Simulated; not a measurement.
# Amorphous 95TeO₂–5Bi₂O₃ (mol %): distribution of bond angles

Amorphous 95TeO₂–5Bi₂O₃ (mol %) at 5.43 g/cm³. 124 atoms were held at 1800 K for 1 ps with the machine-learned potential MACE-MP-0b2 and cooled to 300 K within 6.6 ps, which gives the atoms little time to settle. After that the atoms were relaxed with PBE in the fixed cell. The density was set from the start.

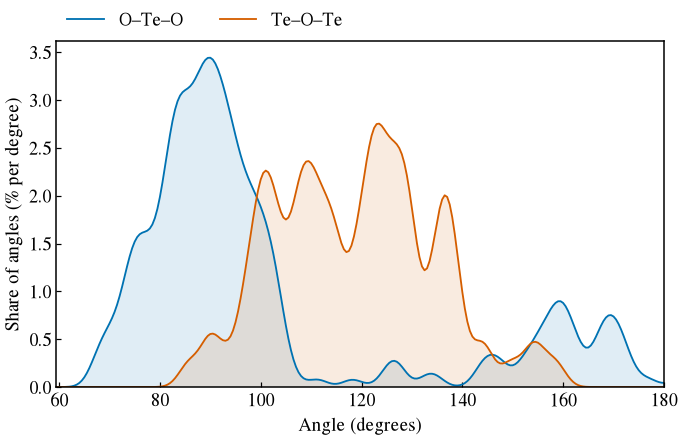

The O–Te–O angles average 101.4° with a standard deviation of 28.8°; 23 of the 38 Te atoms have four neighbours, 10 five, 4 three and 1 six, counted to 2.7 Å. The Te–O–Te angles average 118.8° with a standard deviation of 15.8°. The curves are smoothed by 2°.

Values given without a source come from calculations.

Cost of the run (relaxation of atoms, PBE, Bi2Te19O41, 124 atoms, k-mesh 1×1×1, cutoff 420 eV): 19 min of wall time on 4 threads of Arm Neoverse V2, shared host.
